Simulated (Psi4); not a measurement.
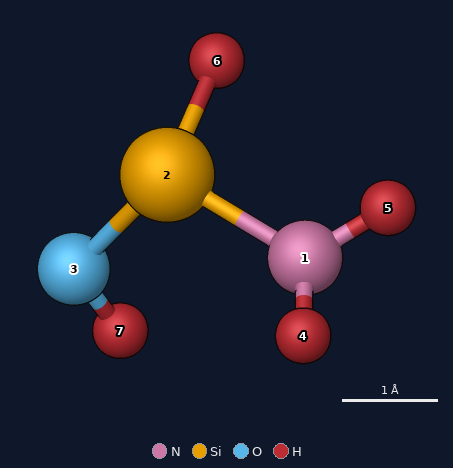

Fig. 1: The structure as given in the input (ball-and-stick view, seen at a tilt; atoms are numbered from 1 in the order of the input).

SiNH$_{4}$O: frequency calculation

System: SiNH$_{4}$O, multiplicity 2.
Method: SVWN-RPA/pcseg-1, UKS (Psi4 1.11).

The geometry was optimised with SVWN-RPA/pcseg-1.

Input (h4nosi_ase.py)
```python
import numpy as np
from ase.calculators.psi4 import Psi4
from ase import Atoms
from ase.vibrations import Vibrations

atoms = Atoms(['N', 'Si', 'O', 'H', 'H', 'H', 'H'], positions=[
    [-0.702530, 0.548169, -0.578769],
    [0.282424, 0.178121, 0.796231],
    [1.600015, -0.698786, 0.268413],
    [-0.366119, 1.179714, -1.311697],
    [-1.713870, 0.646999, -0.446293],
    [-0.660650, -0.627372, 1.672828],
    [1.424528, -1.232638, -0.534948],
])
calc = Psi4(atoms=atoms, method='svwn', basis='pcseg-1', memory='1600MB', num_threads=1, charge=0, multiplicity=2, label='psi4-calc', reference='uks')
atoms.calc = calc

vib = Vibrations(atoms, delta=0.01)
vib.run()
vib.summary()
```

Run as:
```bash
python h4nosi_ase.py
```

Log
```
gradient() will perform analytic gradient computation.

   => Loading Basis Set <=

    Name: PCSEG-1
    Role: ORBITAL
    Keyword: BASIS

         ---------------------------------------------------------
                                   SCF
                              UKS Reference
                        1 Threads,   1525 MiB Core
         ---------------------------------------------------------

  ==> Geometry <==

    Molecular point group: c1
    Full point group: C1

    Geometry (in Angstrom), charge = 0, multiplicity = 2:

       Center              X                  Y                   Z               Mass
    ------------   -----------------  -----------------  -----------------  -----------------
         N           -1.062646635401     0.524804418868    -0.866641914961    14.003074004430
         SI          -0.077692635401     0.154756418868     0.508358085039    27.976926534650
         O            1.239898364599    -0.722150581132    -0.019459914961    15.994914619570
         H           -0.726235635401     1.156349418868    -1.599569914961     1.007825032230
         H           -2.073986635401     0.623634418868    -0.734165914961     1.007825032230
         H           -1.020766635401    -0.650736581132     1.384955085039     1.007825032230
         H            1.064411364599    -1.256002581132    -0.812820914961     1.007825032230

  Running in c1 symmetry.

  Rotational constants: A =      0.77460  B =      0.24640  C =      0.19768 [cm^-1]
  Rotational constants: A =  23221.93718  B =   7386.93567  C =   5926.23658 [MHz]
  Nuclear repulsion =  110.193211664103430

  Charge       = 0
  Multiplicity = 2
  Electrons    = 33
  Nalpha       = 17
  Nbeta        = 16

  ==> Algorithm <==

  SCF Algorithm Type is DF.
  DIIS enabled.
  MOM disabled.
  Fractional occupation disabled.
  Guess Type is SAD.
  Energy threshold   = 1.00e-08
  Density threshold  = 1.00e-08
  Integral threshold = 1.00e-12

  ==> Primary Basis <==

  Basis Set: PCSEG-1
    Blend: PCSEG-1
    Number of shells: 32
    Number of basis functions: 66
    Number of Cartesian functions: 69
    Spherical Harmonics?: true
    Max angular momentum: 2

  ==> DFT Potential <==

   => LibXC <=

    Version 7.1.2

   => Composite Functional: SVWN <=

    Slater exchange
    Vosko, Wilk & Nusair (VWN5_RPA)

    Deriv               =              1
    GGA                 =          FALSE
    Meta                =          FALSE

    Exchange Hybrid     =          FALSE
    MP2 Hybrid          =          FALSE

   => Exchange Functionals <=

    1.0000         XC_LDA_X

   => Correlation Functionals <=

    1.0000   XC_LDA_C_VWN_RPA

   => LibXC Density Thresholds  <==

    XC_LDA_C_VWN_RPA:  1.00E-15
    XC_LDA_X:  1.00E-15

   => Molecular Quadrature <=

    Radial Scheme          =       TREUTLER
    Pruning Scheme         =           NONE
    Nuclear Scheme         =       TREUTLER

    Blocking Scheme        =         OCTREE
    BS radius alpha        =              1
    Pruning alpha          =              1
    Radial Points          =             75
    Spherical Points       =            302
    Total Points           =         152782
    Total Blocks           =           1206
    Max Points             =            256
    Max Functions          =             66
    Weights Tolerance      =       1.00E-15

   => Loading Basis Set <=

    Name: (PCSEG-1 AUX)
    Role: JKFIT
    Keyword: DF_BASIS_SCF

  ==> Integral Setup <==

  DFHelper Memory: AOs need 0.013 GiB; user supplied 1.057 GiB.
  SCF_SUBTYPE=INCORE selected. In-core MEM_DF algorithm will be used.
  Using in-core AOs.

  ==> MemDFJK: Density-Fitted J/K Matrices <==

    J tasked:                   Yes
    K tasked:                    No
    wK tasked:                   No
    Memory [MiB]:              1082
    Algorithm:                 Core
    Schwarz Cutoff:           1E-12
    Mask sparsity (%):       0.4132
    Fitting Condition:        1E-10

   => Auxiliary Basis Set <=

  Basis Set: (PCSEG-1 AUX)
    Blend: DEF2-UNIVERSAL-JKFIT
    Number of shells: 112
    Number of basis functions: 354
    Number of Cartesian functions: 421
    Spherical Harmonics?: true
    Max angular momentum: 4

  Cached 100.0% of DFT collocation blocks in 0.061 [GiB].

  Minimum eigenvalue in the overlap matrix is 1.7859264322E-02.
  Reciprocal condition number of the overlap matrix is 3.8007391021E-03.
    Using symmetric orthogonalization.

  ==> Pre-Iterations <==

  SCF Guess: Superposition of Atomic Densities via on-the-fly atomic UHF (no occupation information).

   -------------------------
    Irrep   Nso     Nmo
   -------------------------
     A         66      66
   -------------------------
    Total      66      66
   -------------------------

  ==> Iterations <==

                           Total Energy        Delta E     RMS |[F,P]|

   @DF-UKS iter SAD:  -419.90079373120352   -4.19901e+02   0.00000e+00
   @DF-UKS iter   1:  -419.79322534898671    1.07568e-01   1.74240e-02 ADIIS/DIIS
   @DF-UKS iter   2:  -417.64724140307931    2.14598e+00   3.31102e-02 ADIIS/DIIS
   @DF-UKS iter   3:  -420.31908247055310   -2.67184e+00   2.87497e-03 ADIIS/DIIS
   @DF-UKS iter   4:  -420.33567197381467   -1.65895e-02   1.73572e-03 ADIIS/DIIS
   @DF-UKS iter   5:  -420.34285653023920   -7.18456e-03   8.94203e-04 ADIIS/DIIS
   @DF-UKS iter   6:  -420.34420522542848   -1.34870e-03   2.04408e-04 ADIIS/DIIS
   @DF-UKS iter   7:  -420.34429640198084   -9.11766e-05   3.78341e-05 DIIS
   @DF-UKS iter   8:  -420.34430023710183   -3.83512e-06   8.06918e-06 DIIS
   @DF-UKS iter   9:  -420.34430041375077   -1.76649e-07   1.58731e-06 DIIS
   @DF-UKS iter  10:  -420.34430042029146   -6.54069e-09   3.38441e-07 DIIS
   @DF-UKS iter  11:  -420.34430042060058   -3.09115e-10   5.36097e-08 DIIS
   @DF-UKS iter  12:  -420.34430042061058   -1.00044e-11   1.67061e-08 DIIS
   @DF-UKS iter  13:  -420.34430042061189   -1.30740e-12   2.43988e-09 DIIS
  Energy and wave function converged.

  ==> Post-Iterations <==

   Electrons on quadrature grid:
      Nalpha   =   16.9999863400 ; deviation = -1.366e-05
      Nbeta    =   15.9999919898 ; deviation = -8.010e-06
      Ntotal   =   32.9999783298 ; deviation = -2.167e-05

   @Spin Contamination Metric:   7.554327843E-04
   @S^2 Expected:                7.500000000E-01
   @S^2 Observed:                7.507554328E-01
   @S   Expected:                5.000000000E-01
   @S   Observed:                5.000000000E-01

    Orbital Energies [Eh]
    ---------------------

    Alpha Occupied:

       1A    -65.137012     2A    -18.606891     3A    -13.866252
       4A     -5.056853     5A     -3.500662     6A     -3.500277
       7A     -3.498564     8A     -0.925364     9A     -0.795798
      10A     -0.519925    11A     -0.473966    12A     -0.452576
      13A     -0.358691    14A     -0.335357    15A     -0.300534
      16A     -0.274875    17A     -0.172465

    Alpha Virtual:

      18A     -0.018431    19A     -0.016189    20A      0.042279
      21A      0.048348    22A      0.055673    23A      0.073120
      24A      0.140054    25A      0.170198    26A      0.227877
      27A      0.236012    28A      0.355134    29A      0.420468
      30A      0.462555    31A      0.514729    32A      0.545474
      33A      0.596559    34A      0.603822    35A      0.641517
      36A      0.678897    37A      0.775194    38A      0.834395
      39A      0.842010    40A      0.882097    41A      0.914768
      42A      0.971922    43A      1.075183    44A      1.391088
      45A      1.435511    46A      1.580050    47A      1.624786
      48A      1.751884    49A      1.824064    50A      1.841265
      51A      1.902755    52A      2.008755    53A      2.064850
      54A      2.149513    55A      2.226968    56A      2.277053
      57A      2.317188    58A      2.422008    59A      2.459069
      60A      2.562157    61A      2.608042    62A      2.691970
      63A      2.758838    64A      3.073253    65A      3.189992
      66A      3.375566

    Beta Occupied:

       1A    -65.134141     2A    -18.605148     3A    -13.863383
       4A     -5.053403     5A     -3.497596     6A     -3.495680
       7A     -3.493937     8A     -0.922237     9A     -0.790674
      10A     -0.511637    11A     -0.470778    12A     -0.448025
      13A     -0.349856    14A     -0.330759    15A     -0.293032
      16A     -0.265650

    Beta Virtual:

      17A     -0.129758    18A     -0.012006    19A     -0.006468
      20A      0.049636    21A      0.055153    22A      0.065716
      23A      0.080964    24A      0.151857    25A      0.184566
      26A      0.240135    27A      0.244751    28A      0.367709
      29A      0.437730    30A      0.469991    31A      0.525360
      32A      0.551489    33A      0.609668    34A      0.618379
      35A      0.660793    36A      0.688947    37A      0.781438
      38A      0.839535    39A      0.850896    40A      0.893167
      41A      0.919927    42A      0.982365    43A      1.080012
      44A      1.394860    45A      1.439561    46A      1.583421
      47A      1.628906    48A      1.756026    49A      1.838165
      50A      1.854453    51A      1.903749    52A      2.012618
      53A      2.071295    54A      2.152418    55A      2.230800
      56A      2.280977    57A      2.329740    58A      2.429350
      59A      2.464193    60A      2.566093    61A      2.611174
      62A      2.694777    63A      2.763122    64A      3.075722
      65A      3.192645    66A      3.379000

    Final Occupation by Irrep:
              A
    DOCC [    16 ]
    SOCC [     1 ]
    NA   [    17 ]
    NB   [    16 ]

  @DF-UKS Final Energy:  -420.34430042061189

   => Energetics <=

    Nuclear Repulsion Energy =            110.1932116641034298
    One-Electron Energy =                -800.8185744844417968
    Two-Electron Energy =                 306.6617603495800495
    DFT Exchange-Correlation Energy =     -36.3806979498535341
    Empirical Dispersion Energy =           0.0000000000000000
    VV10 Nonlocal Energy =                  0.0000000000000000
    Total Energy =                       -420.3443004206118871

  UHF NO Occupations:
  HONO-2 :   15  A 1.9999269
  HONO-1 :   16  A 1.9997720
  HONO-0 :   17  A 1.0000000
  LUNO+0 :   18  A 0.0002280
  LUNO+1 :   19  A 0.0000731
  LUNO+2 :   20  A 0.0000384
  LUNO+3 :   21  A 0.0000183

Computation Completed

Properties will be evaluated at   0.000000,   0.000000,   0.000000 [a0]

Properties computed using the SCF density matrix

 Multipole Moments:

 ------------------------------------------------------------------------------------
     Multipole            Electronic (a.u.)      Nuclear  (a.u.)        Total (a.u.)
 ------------------------------------------------------------------------------------

 L = 1.  Multiply by 2.5417464519 to convert [e a0] to [Debye]
 Dipole X            :          1.8345170           -2.5768569           -0.7423399
 Dipole Y            :          0.3432337           -0.1204496            0.2227841
 Dipole Z            :          0.8580737           -1.6379413           -0.7798676
 Magnitude           :                                                    1.0994975

 ------------------------------------------------------------------------------------

	total time  =          8 seconds =       0.13 minutes

         ------------------------------------------------------------
                                   SCF GRAD
         ------------------------------------------------------------

  ==> Geometry <==

    Molecular point group: c1
    Full point group: C1

    Geometry (in Angstrom), charge = 0, multiplicity = 2:

       Center              X                  Y                   Z               Mass
    ------------   -----------------  -----------------  -----------------  -----------------
         N           -1.062646635401     0.524804418868    -0.866641914961    14.003074004430
         SI          -0.077692635401     0.154756418868     0.508358085039    27.976926534650
         O            1.239898364599    -0.722150581132    -0.019459914961    15.994914619570
         H           -0.726235635401     1.156349418868    -1.599569914961     1.007825032230
         H           -2.073986635401     0.623634418868    -0.734165914961     1.007825032230
         H           -1.020766635401    -0.650736581132     1.384955085039     1.007825032230
         H            1.064411364599    -1.256002581132    -0.812820914961     1.007825032230

  Nuclear repulsion =  110.193211664103430

  ==> Basis Set <==

  Basis Set: PCSEG-1
    Blend: PCSEG-1
    Number of shells: 32
    Number of basis functions: 66
    Number of Cartesian functions: 69
    Spherical Harmonics?: true
    Max angular momentum: 2

  ==> DFJKGrad: Density-Fitted SCF Gradients <==

    Gradient:                    1
    J tasked:                  Yes
    K tasked:                   No
    wK tasked:                  No
    Integrals threads:           1
    Memory [MiB]:             1144
    Schwarz Cutoff:          1E-12
    Fitting Condition:       1E-10

   => Auxiliary Basis Set <=

  Basis Set: (PCSEG-1 AUX)
    Blend: DEF2-UNIVERSAL-JKFIT
    Number of shells: 112
    Number of basis functions: 354
    Number of Cartesian functions: 421
    Spherical Harmonics?: true
    Max angular momentum: 4

  ==> DFT Potential <==

   => LibXC <=

    Version 7.1.2

   => Composite Functional: SVWN <=

    Slater exchange
    Vosko, Wilk & Nusair (VWN5_RPA)

    Deriv               =              1
    GGA                 =          FALSE
    Meta                =          FALSE

    Exchange Hybrid     =          FALSE
    MP2 Hybrid          =          FALSE

   => Exchange Functionals <=

    1.0000         XC_LDA_X

   => Correlation Functionals <=

    1.0000   XC_LDA_C_VWN_RPA

   => LibXC Density Thresholds  <==

    XC_LDA_C_VWN_RPA:  1.00E-15
    XC_LDA_X:  1.00E-15

   => Molecular Quadrature <=

    Radial Scheme          =       TREUTLER
    Pruning Scheme         =           NONE
    Nuclear Scheme         =       TREUTLER

    Blocking Scheme        =         OCTREE
    BS radius alpha        =              1
    Pruning alpha          =              1
    Radial Points          =             75
    Spherical Points       =            302
    Total Points           =         152782
    Total Blocks           =           1206
    Max Points             =            256
    Max Functions          =             66
    Weights Tolerance      =       1.00E-15

  -Total Gradient:
     Atom            X                  Y                   Z
    ------   -----------------  -----------------  -----------------
       1       -0.000167886571     0.000070310091     0.000273697082
       2        0.000072323432    -0.000084267453    -0.000060840924
       3       -0.001223337662    -0.004246626632    -0.006176242944
       4        0.000042689293    -0.000067497839     0.000000924248
       5        0.000018432076    -0.000008767338    -0.000033555069
       6       -0.000193531325     0.000099959564    -0.000117022490
       7        0.001323682072     0.004180326921     0.006240586772

	total time  =          1 seconds =       0.02 minutes
```

Standard output
```
---------------------
  #    meV     cm^-1
---------------------
  0    2.3i     18.3i
  1    0.9i      7.2i
  2    0.3i      2.7i
  3    0.1       0.8
  4    0.3       2.4
  5    1.2       9.6
  6   23.8     192.0
  7   27.3     220.2
  8   45.6     367.5
  9   56.4     454.9
 10   75.4     608.4
 11   85.3     687.6
 12   91.6     738.8
 13  101.6     819.4
 14  104.1     839.3
 15  111.1     896.2
 16  182.7    1473.7
 17  255.3    2059.5
 18  430.1    3469.3
 19  443.1    3574.0
 20  455.0    3669.8
---------------------
Zero-point energy: 1.245 eV
```

Summary

| quantity | value |
| --- | --- |
| outcome | converged |
| total energy | −420.344359 hartree |
| basis functions | 66 |
| ⟨S²⟩ | 0.751 |
| dipole moment | 2.80 D |
| hardware | 1 thread of AMD EPYC (Zen 3), 64 GiB of memory available, shared host |
| wall time | 6.5 min |
| peak memory | 1.1 GiB |
